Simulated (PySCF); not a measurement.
Run report: CH5B, frequency calculation

CH5B, computed with RKS PBE0-D4/def2-TZVP, density fitting (PySCF 2.14.0).

The geometry comes from this level: PBE0-D4/def2-TZVP.

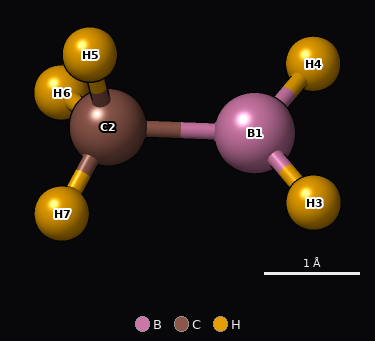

**Figure 1.** The structure as given in the input (ball-and-stick view, seen at a tilt; atoms are numbered from 1 in the order of the input).

The input
```python
import json, numpy as np
from pyscf import gto, scf, dft, mp, cc
EV, BOHR = 27.211386245988, 0.529177210903
mol = gto.M(atom="""
B -0.703820 -0.040264 -0.518646
C 0.682120 0.344645 -1.091387
H -1.070864 -1.181403 -0.508845
H -1.466464 0.800717 -0.134086
H 0.477980 0.507145 -2.165223
H 1.092346 1.286451 -0.722633
H 1.437282 -0.442294 -1.049777
""", basis="def2-tzvp", charge=0, spin=0, max_memory=8670, verbose=0)
def mean_field(mol, dm=None):
    mf = dft.RKS(mol, xc="pbe0").density_fit()
    mf.conv_tol = 1e-9; mf.grids.level = 4
    mf.kernel(dm0=dm)
    if not mf.converged: mf = mf.newton().run(mf.mo_coeff, mf.mo_occ)
    assert mf.converged
    return mf
def d4(mol):
    from pyscf.dispersion.dftd4 import DFTD4Dispersion
    real = gto.M(atom=[(mol.atom_pure_symbol(i), mol.atom_coord(i)) for i in range(7)], unit='B', charge=mol.charge, spin=None, basis='def2-svp', verbose=0)
    r = DFTD4Dispersion(real, xc="pbe0", atm=True).get_dispersion(grad=True); return r["energy"], r["gradient"]
def energy_and_gradient(mol, dm=None):
    mf = mean_field(mol, dm); e, g = d4(mol)
    return mf, (mf.e_tot + e) * EV, (mf.nuc_grad_method().kernel()[:7] + g) * EV / BOHR
out = {}
from pyscf.hessian import thermo
mf = mean_field(mol); n = mol.natm; h = mf.Hessian().kernel(); x0 = mol.atom_coords()
for i in range(n):
    for a in range(3):
        g = []
        for s in (1, -1):
            x = x0.copy(); x[i, a] += s * 0.005; g.append(d4(mol.set_geom_(x, unit='B', inplace=False))[1])
        h[i, :, a, :] += (g[0] - g[1]) / 0.01
for i in range(n): h[i, i] -= h[i].sum(0)  # translational sum rule: the analytic Hessian lacks the grid's response
w = thermo.harmonic_analysis(mol, h, imaginary_freq=False)['freq_wavenumber']; r = w[w > 0] * 1.239842e-4; T = [298.15, 498.15, 698.15, 898.15]
print("Vibrations: " + " ".join(f"{a:.2f}" for a in w) + f" cm⁻¹, zero-point energy {r.sum() / 2:.6f} eV")
A = [r.sum() / 2 + 8.617333e-5 * t * np.log(1 - np.exp(-r / 8.617333e-5 / t)).sum() for t in T]
out.update(energy=(mf.e_tot + d4(mol)[0]) * EV, converged=True, hessian=(h.transpose(0, 2, 1, 3).reshape(3 * n, -1) * EV / BOHR**2).round(5).tolist(), temperatures=T, free_energy=A)
out['s2'] = mf.spin_square()[0]; out['nelec'] = mol.nelec
print(f"Total energy {out['energy']:.6f} eV, <S^2> {out['s2']:.4f}")
json.dump(out, open("out.json", "w"), default=float)
```

Run on 4 threads of Arm Neoverse V1, 23 GiB of memory available, shared host.

Launch command:
```bash
OMP_NUM_THREADS=4 python run.py
```

The program's output
```
Vibrations: 172.87 541.86 679.80 984.30 1058.98 1079.66 1240.35 1316.98 1417.65 1466.96 2568.53 2642.10 2986.26 3092.14 3145.14 cm⁻¹, zero-point energy 1.512210 eV
Total energy -1792.375262 eV, <S^2> 0.0000
```

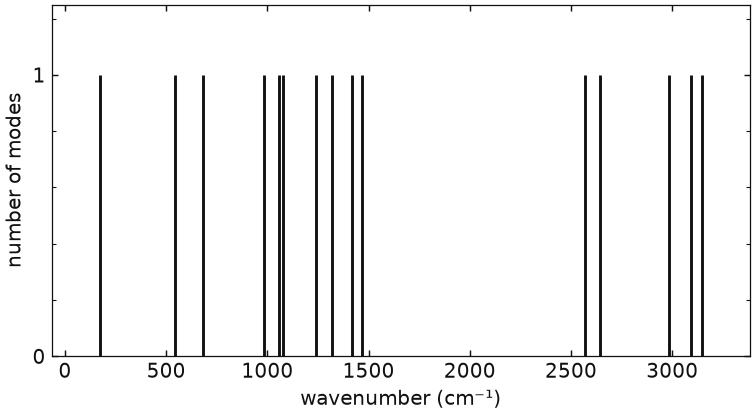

**Figure 2.** Harmonic vibrational wavenumbers from the force constants; neighbouring modes closer than 14 cm⁻¹ are counted in one stick. 15 modes from 173 to 3145 cm⁻¹, none imaginary.

Results in brief

```json
{"quantity": "outcome", "value": "converged"}
{"quantity": "total energy", "value": "−1792.3753 eV"}
{"quantity": "wall time", "value": "43 s (CPU time 2.5 min)"}
{"quantity": "peak memory", "value": "1.2 GiB"}
```
